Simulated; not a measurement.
## AlP (model cell, started as NiAs type): vibrational entropy S against temperature, fitted and tested on a withheld row

System: AlP (model cell, started as NiAs type), 2 Al and 2 P in the cell, space group P6_3/mmc. Cell as run: a = 3.599, b = 3.599, c = 5.790 Å, angles 90.0, 90.0, 120.0°, 4 atoms. From the study “AlP (model cell, started as NiAs type): phonons and vibrational spectra”.

Method: DFT PBE, scalar-relativistic, plane waves, PAW. Settings shared by all rows: cutoff 420 eV, 12×12×6 k-mesh, 3×3×2 q-mesh, Methfessel-Paxton occupations, smearing width 0.15 eV. The program's warnings: phonon interpolation lacks quadrupole term. The starting cell was built on a prototype and not taken from a measurement, so the phase need not exist. These are harmonic frequencies at zero temperature: anharmonic shifts, linewidths and thermal expansion are left out.

Harmonic thermodynamic functions per atom, from the density of states. Interpolated from a 3×3×2 q mesh.

Results; the value marked ? is withheld:

```csv
temperature (K),vibrational entropy S (J/mol-atom/K)
0,0.00
50,0.94
100,5.29
200,15.81
300,24.24
400,30.78
500,36.04
600,40.42
700,44.16
800,47.43
900,50.32
1000,?
```

Q: What vibrational entropy S should the row at temperature = 1000 K hold? Fit a suitable law to the other rows.

**Law.** At high temperature the harmonic entropy is S = 3R [ln(T/θ₀) + 1] + b/T², with kθ₀ the geometric mean of ħω, so S − 3R ln T is a straight line in 1/T² (3R = 24.943 J/(mol K), T in K). Only rows from 300 K up are used. In symbols, S − 3R ln T = c0 + c1 (10⁴/T²), with vibrational entropy S in J/mol-atom/K.

**Fit.** Least squares on 7 rows: the means are 0.0413953 for 10⁴/T² and -118.96 for S − 3R ln T; the sums about the means are Sxx = 0.00744136 and Sxy = 0.0997934. So c1 = Sxy/Sxx = 13.4106 and c0 = -118.96 − c1 × 0.0413953 = -119.515.

```csv
temperature (K),10⁴/T²,S − 3R ln T,computed,fit,computed − fit
300,0.11111,-118.0317,24.24,24.247,-0.007
400,0.0625,-118.6675,30.78,30.771,0.009
500,0.04,-118.9735,36.04,36.035,0.005
600,0.027778,-119.1412,40.42,40.419,0.001
700,0.020408,-119.2462,44.16,44.165,-0.005
800,0.015625,-119.3069,47.43,47.431,-0.001
900,0.012346,-119.3549,50.32,50.325,-0.005
```

The intercept is 3R (1 − ln θ₀), so θ₀ = exp(1 − c0/3R) = 327 K, or 228 cm⁻¹.

**Prediction.** At temperature = 1000 K, 10⁴/T² = 0.01, the fit gives S − 3R ln T = -119.3809, so the law predicts 52.922 J/mol-atom/K. The computed value is 52.91 J/mol-atom/K, 0.012 below the prediction (under 0.1 % of it). The row lies beyond the fitted rows, so this is an extrapolation.

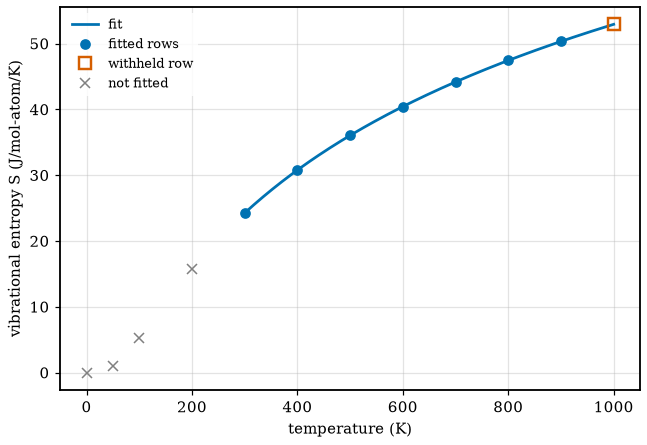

The rows, the fitted law and the withheld row.

Measured cost: 90 s on 4 threads of AMD EPYC 9R45 (Zen 5), shared host (DFPT phonons, PBE, AlP, 4 atoms, k-mesh 12×12×6, cutoff 420 eV, q-mesh 3×3×2).

[Logs are printed without paths, hosts, clocks, repeated set-up lines and the standing remarks that a program may print on its own settings, such as how far it seeks lower states.]

[Hosts, paths, dates, database ids (printed as entryN), source tags and the programs' standing remarks are cut or masked in the printed files.]
